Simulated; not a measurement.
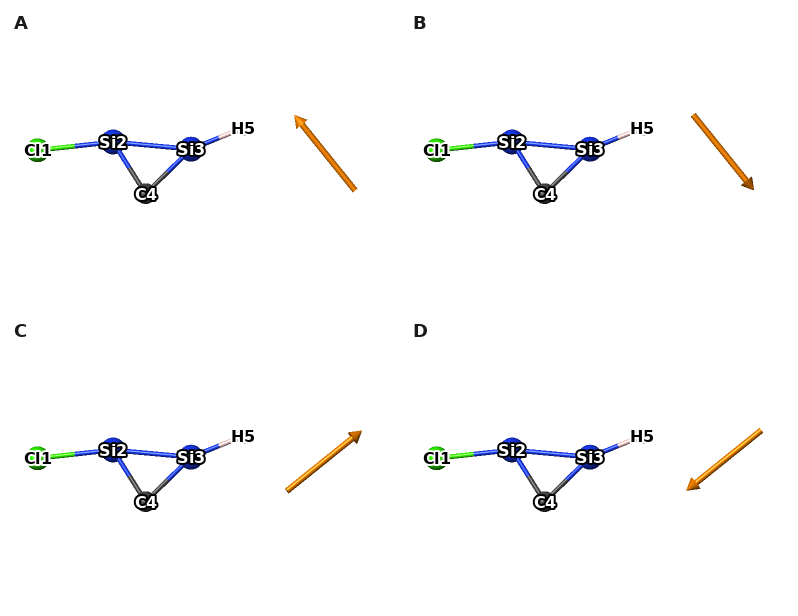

The same molecule four times, each with an arrow. The geometry was computed by an optimisation with PBE-D4/def2-SVP. No frequency run is at hand to confirm it as a minimum. Method: RKS PBE-D4/def2-SVP.

### Which arrow points along the dipole moment, from the negative to the positive end?

C. The dipole moment is 3.40 D; it points from the side of Cl1 to the side of H5 (the outermost atoms at the two ends).

Time and hardware: the run behind this (5 atoms in its input) took 12 s of wall time on 2 threads of Arm Neoverse V1. The host was shared, so the time is rough. The program was a development build.
